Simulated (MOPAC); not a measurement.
# PM7 run of TiHSCl2F (SMILES [F][Ti]([SH])([Cl])[Cl])

Aim: the adiabatic ionisation energy of TiHSCl2F at PM7, from 2 runs. 

The results are computed with MOPAC 23.2.5.

1 further run of the same task is left out (it didn't finish).

## Step 1: The structure to begin with

TiHSCl2F: 6 atoms, total charge 0, spin state singlet. SMILES: `[F][Ti]([SH])([Cl])[Cl]`. All atoms were displaced at random from a relaxed shape. The run starts from this shape.

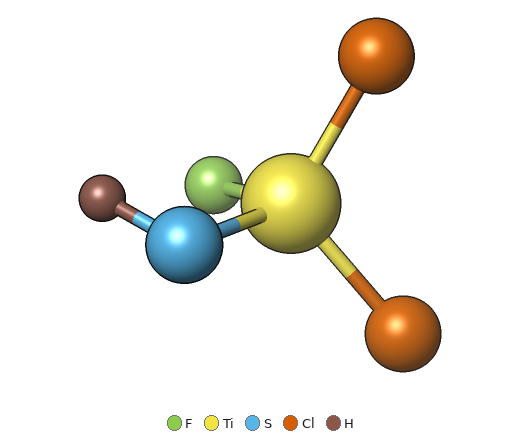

The structure, seen from a chosen angle (fluorine green, titanium yellow, sulfur blue, chlorine orange, hydrogen brown).

## Step 2: A structure relaxation at PM7

The input, calc.mop:

```
PM7 CHARGE=0 EF GNORM=0.01 PRECISE DISP MULLIK CYCLES=300 THREADS=1 AUX(PRECISION=6)
Cl2FHSTi

F     -1.576534     0.063221     0.847420
Ti    -0.298191     0.042176    -0.337443
S      1.562931    -0.651637     0.655504
Cl    -0.709178    -1.342093    -1.968071
Cl    -0.049720     2.066439    -1.122100
H      1.109989    -0.266057     1.846488
```

The run is started by

```sh
$ mopac calc.mop
```

calc.out:

```text
MOPAC v23.2.5
PM7 CALCULATION RESULTS
[...]
 *  GNORM      - EXIT WHEN GRADIENT NORM DROPS BELOW 0.010
[...]
           Empirical Formula: H F Ti S Cl2  =     6 atoms
      MOLECULAR POINT GROUP   :   C1
[...]
 CYCLE:     1 TIME:   0.008 TIME LEFT:  2.00D  GRAD.:    33.673 HEAT: -185.6583
[...]
 CYCLE:    51 TIME:   0.008 TIME LEFT:  2.00D  GRAD.:     0.009 HEAT: -188.0808
[...]
     SCF FIELD WAS ACHIEVED
[...]
                              SUM =       -188.08078 KCAL/MOL = FINAL HEAT OF FORMATION
          TOTAL ENERGY            =      -1274.74399 EV
          ELECTRONIC ENERGY       =      -3077.54499 EV
          CORE-CORE REPULSION     =       1802.80100 EV
          COSMO AREA              =        145.01 SQUARE ANGSTROMS
          COSMO VOLUME            =        142.24 CUBIC ANGSTROMS
          GRADIENT NORM           =          0.00895          =       0.00365 PER ATOM
          IONIZATION POTENTIAL    =          9.630946 EV
          HOMO LUMO ENERGIES (EV) =         -9.631 -2.341
          NO. OF FILLED LEVELS    =         16
          MOLECULAR WEIGHT        =        170.8723         POINT GROUP:  C1
[...]
                             CARTESIAN COORDINATES
   1    F       -1.644415466     0.098650319     0.859024127
   2   Ti       -0.373822693     0.045698393    -0.296290471
   3    S        1.578986939    -0.601863640     0.631389109
   4   Cl       -0.657814698    -1.315336137    -1.976689206
   5   Cl       -0.031139828     2.023363853    -1.168393931
   6    H        1.420714073    -0.628095962     1.974092338
           Empirical Formula: H F Ti S Cl2  =     6 atoms
      MOLECULAR POINT GROUP   :   C1
[...]
              NET ATOMIC CHARGES AND DIPOLE CONTRIBUTIONS
  ATOM NO.   TYPE          CHARGE      No. of ELECS.   s-Pop       p-Pop       d-Pop
    1          F          -0.305412        7.3054     1.90276     5.40265
    2         Ti           0.477936        3.5221     0.64928     0.30774     2.56505
    3          S          -0.196077        6.1961     1.84748     4.26878     0.07982
    4         Cl          -0.080853        7.0809     1.98437     5.09521     0.00127
    5         Cl          -0.078566        7.0786     1.98445     5.09277     0.00134
    6          H           0.182972        0.8170     0.81703
 DIPOLE           X         Y         Z       TOTAL
 POINT-CHG.     1.583    -0.278     0.409     1.658
 HYBRID        -0.922    -0.011     0.734     1.179
 SUM            0.660    -0.288     1.143     1.351
[...]
 * JOB ENDED NORMALLY *
[...]
```

Run time: 0.26 s. Hardware: 1 thread of Intel Xeon 6975P-C (Granite Rapids), shared host.

Step by step:

| step | energy from the first frame kept (eV) | largest force (eV/Å) |
| --- | --- | --- |
| 0 | 0.0000 | 0.8665 |
| 3 | -0.0369 | 0.5048 |
| 6 | -0.0698 | 0.2993 |
| 9 | -0.0852 | 0.2201 |
| 12 | -0.0999 | 0.0948 |
| 15 | -0.1039 | 0.1297 |
| 18 | -0.1048 | 0.0132 |
| 21 | -0.1049 | 0.0180 |
| 24 | -0.1050 | 0.0042 |
| 27 | -0.1050 | 0.0030 |
| 30 | -0.1050 | 0.0025 |
| 33 | -0.1050 | 0.0013 |
| 36 | -0.1050 | 0.0146 |
| 39 | -0.1050 | 0.0095 |
| 42 | -0.1050 | 0.0030 |
| 45 | -0.1050 | 0.0044 |
| 48 | -0.1050 | 0.0007 |
| 50 | -0.1050 | 0.0003 |

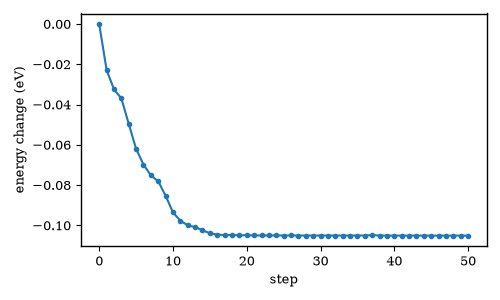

Energy along the run.

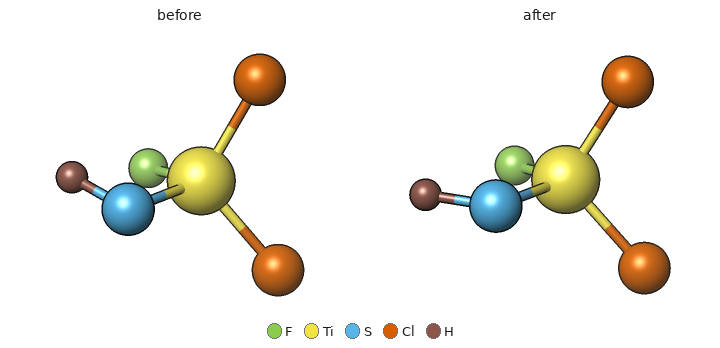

Before and after, at one scale.

After the run. Bond lengths: F1–Ti2 1.718 Å, Ti2–S3 2.257 Å, Ti2–Cl4 2.181 Å, Ti2–Cl5 2.188 Å, S3–H6 1.352 Å. Angles: F1–Ti2–S3 111.9°, F1–Ti2–Cl4 116.2°, F1–Ti2–Cl5 110.8°, S3–Ti2–Cl4 104.5°, S3–Ti2–Cl5 106.7°, Cl4–Ti2–Cl5 106.1°, Ti2–S3–H6 108.2°.

## Step 3: The doublet cation: a geometry optimisation at PM7

The input, calc.mop:

```
pm7 gnorm=0.05 uhf charge=1 cycles=300 disp aux(precision=6) threads=1
Cl2FHSTi optimise

F -1.644415 1 0.098650 1 0.859024 1
Ti -0.373823 1 0.045698 1 -0.296290 1
S 1.578987 1 -0.601864 1 0.631389 1
Cl -0.657815 1 -1.315336 1 -1.976689 1
Cl -0.031140 1 2.023364 1 -1.168394 1
H 1.420714 1 -0.628096 1 1.974092 1
```

The run is started by

```sh
$ mopac calc.mop
```

calc.out:

```text
MOPAC v23.2.5
PM7 CALCULATION RESULTS
[...]
 *  GNORM      - EXIT WHEN GRADIENT NORM DROPS BELOW 0.050
[...]
           Empirical Formula: H F Ti S Cl2  =     6 atoms
      MOLECULAR POINT GROUP   :   C1
[...]
 CYCLE:     1 TIME:   0.016 TIME LEFT:  2.00D  GRAD.:    61.352 HEAT:  26.35383
[...]
 CYCLE:    60 TIME:   0.008 TIME LEFT:  2.00D  GRAD.:     0.036 HEAT:  22.80469
[...]
     SCF FIELD WAS ACHIEVED
[...]
                              SUM =         22.80469 KCAL/MOL = FINAL HEAT OF FORMATION
          TOTAL ENERGY            =      -1265.59856 EV
          ELECTRONIC ENERGY       =      -3072.45636 EV
          CORE-CORE REPULSION     =       1806.85781 EV
          COSMO AREA              =        145.45 SQUARE ANGSTROMS
          COSMO VOLUME            =        142.61 CUBIC ANGSTROMS
          GRADIENT NORM           =          0.03649          =       0.01490 PER ATOM
          IONIZATION POTENTIAL    =         15.375625 EV
          ALPHA SOMO LUMO (EV)    =        -15.448 -7.165
          BETA  SOMO LUMO (EV)    =        -15.376 -8.703
          NO. OF ALPHA ELECTRONS  =         16
          NO. OF BETA  ELECTRONS  =         15
          MOLECULAR WEIGHT        =        170.8723         POINT GROUP:  Cs
[...]
                             CARTESIAN COORDINATES
   1    F       -1.605035280     0.052024057     0.817573914
   2   Ti       -0.423830304     0.098378404    -0.407650459
   3    S        1.614179972    -0.558321736     0.646977336
   4   Cl       -0.690710155    -1.397238185    -1.899859509
   5   Cl        0.007733537     2.066824314    -1.095941662
   6    H        1.360541099    -0.806414809     1.948462219
           Empirical Formula: H F Ti S Cl2  =     6 atoms
      MOLECULAR POINT GROUP   :   Cs
[...]
              NET ATOMIC CHARGES AND DIPOLE CONTRIBUTIONS
  ATOM NO.   TYPE          CHARGE      No. of ELECS.   s-Pop       p-Pop       d-Pop
    1          F          -0.257663        7.2577     1.90169     5.35598
    2         Ti           0.488764        3.5112     0.62592     0.31443     2.57088
    3          S           0.392419        5.6076     1.84385     3.66321     0.10053
    4         Cl           0.104341        6.8957     1.98349     4.91071     0.00145
    5         Cl           0.104357        6.8956     1.98349     4.91070     0.00145
    6          H           0.167782        0.8322     0.83222
 DIPOLE           X         Y         Z       TOTAL
 POINT-CHG.     5.403    -1.501     1.779     5.883
 HYBRID        -0.794    -0.028     0.817     1.140
 SUM            4.609    -1.530     2.596     5.507
[...]
                    (S**2)  =    0.772427
[...]
 * JOB ENDED NORMALLY *
[...]
```

Run time: 0.34 s. Hardware: 1 thread of Intel Xeon 6975P-C (Granite Rapids), shared host.

Step by step:

| step | energy from the first frame kept (eV) | largest force (eV/Å) |
| --- | --- | --- |
| 0 | 0.0000 | 2.0796 |
| 3 | -0.1377 | 0.1564 |
| 6 | -0.1487 | 0.1152 |
| 9 | -0.1519 | 0.0496 |
| 12 | -0.1527 | 0.0893 |
| 15 | -0.1529 | 0.0230 |
| 18 | -0.1531 | 0.0224 |
| 21 | -0.1532 | 0.0086 |
| 24 | -0.1533 | 0.0080 |
| 27 | -0.1534 | 0.0103 |
| 30 | -0.1535 | 0.0098 |
| 33 | -0.1536 | 0.0106 |
| 36 | -0.1537 | 0.0089 |
| 39 | -0.1538 | 0.0186 |
| 42 | -0.1538 | 0.0060 |
| 45 | -0.1539 | 0.0034 |
| 48 | -0.1539 | 0.0024 |
| 51 | -0.1539 | 0.0017 |
| 54 | -0.1539 | 0.0025 |
| 57 | -0.1539 | 0.0015 |
| 59 | -0.1539 | 0.0010 |

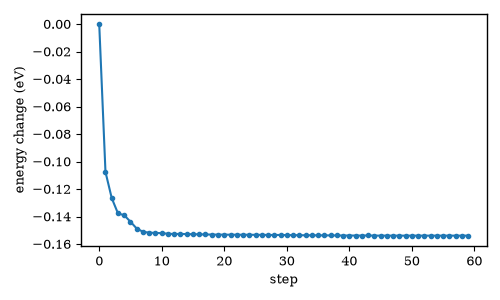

Energy along the run.

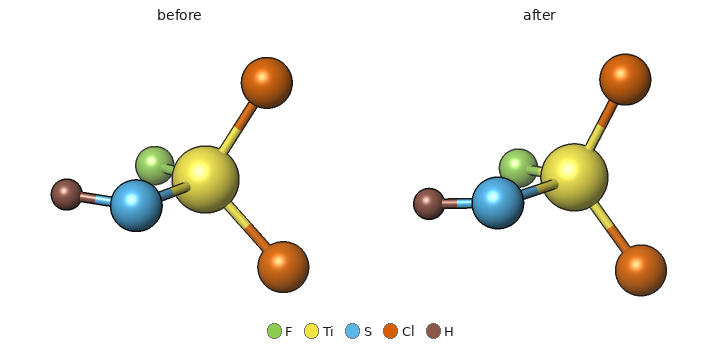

Before and after, at one scale.

After the run. Bond lengths: F1–Ti2 1.703 Å, Ti2–S3 2.387 Å, Ti2–Cl4 2.130 Å, Ti2–Cl5 2.130 Å, S3–H6 1.349 Å. Angles: F1–Ti2–S3 105.5°, F1–Ti2–Cl4 113.5°, F1–Ti2–Cl5 113.5°, S3–Ti2–Cl4 102.9°, S3–Ti2–Cl5 102.9°, Cl4–Ti2–Cl5 116.6°, Ti2–S3–H6 108.4°.

## Step 4: Outcome

At PM7:

```
                                                               quantity            value
                                    run 1, PM7: total energy at the end     -46.84598 Eh
                                              run 1, PM7: dipole moment           1.35 D
                                                run 1, PM7: HOMO energy         -9.63 eV
                                                run 1, PM7: LUMO energy         -2.34 eV
                                              run 1, PM7: HOMO–LUMO gap          7.29 eV
                                          run 1, PM7: dispersion energy     -2.18 kJ/mol
                                          run 1, PM7: heat of formation  -188.1 kcal/mol
                                doublet cation: total energy at the end     -46.50989 Eh
                             doublet cation: HOMO energy (over α and β)        -15.38 eV
                             doublet cation: LUMO energy (over α and β)         -8.70 eV
                                      doublet cation: dispersion energy     -2.24 kJ/mol
                                      doublet cation: heat of formation    22.8 kcal/mol
                                                   doublet cation: ⟨S²⟩            0.772
adiabatic ionisation energy (to the doublet cation, no zero-point term)         9.145 eV
```

In words: The adiabatic ionisation energy (to the doublet cation, no zero-point term) is 9.14 eV (211 kcal/mol). The optimisation (run 1, PM7) took 50 steps and changed the energy by -0.105 eV. Mulliken charges (run 1, PM7) run from -0.63 on S3 to +1.30 on Ti2. The optimisation (doublet cation) took 59 steps and changed the energy by -0.154 eV.
